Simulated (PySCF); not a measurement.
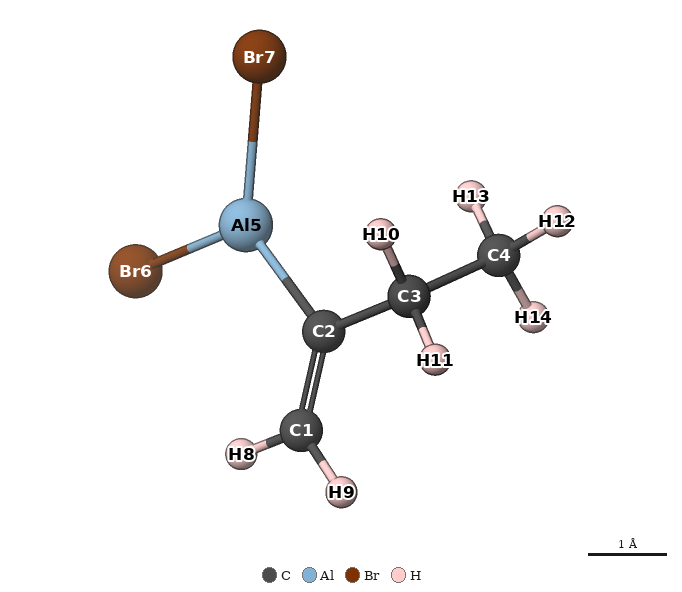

The view is orthographic, and the bar gives the scale. The computed structure is the end point of a GFN2-xTB optimisation. No frequency run is at hand to confirm it as a minimum.

Write Cartesian coordinates in Å in the frame of the picture: x to the right, y up, z towards the viewer, origin at the mean of the atomic positions.

```xyz
14
C4H7AlBr2
C   -0.85  -1.75  -0.12
C   -0.56  -0.46   0.08
C    0.55  -0.01   0.99
C    1.71   0.52   0.16
Al  -1.57   0.92  -0.91
Br  -3.00   0.32  -2.55
Br  -1.39   3.10  -0.35
H   -1.63  -2.05  -0.80
H   -0.33  -2.55   0.39
H    0.18   0.80   1.64
H    0.89  -0.83   1.63
H    2.47   0.97   0.80
H    1.35   1.29  -0.53
H    2.16  -0.28  -0.42
```

Timing: the TDDFT PBE0/def2-SVPD run behind this (14 atoms in its input) took 1.8 min of wall time on one thread of Intel Xeon at 2.7 GHz, with a peak memory of 0.94 GiB. The host was shared with other jobs.
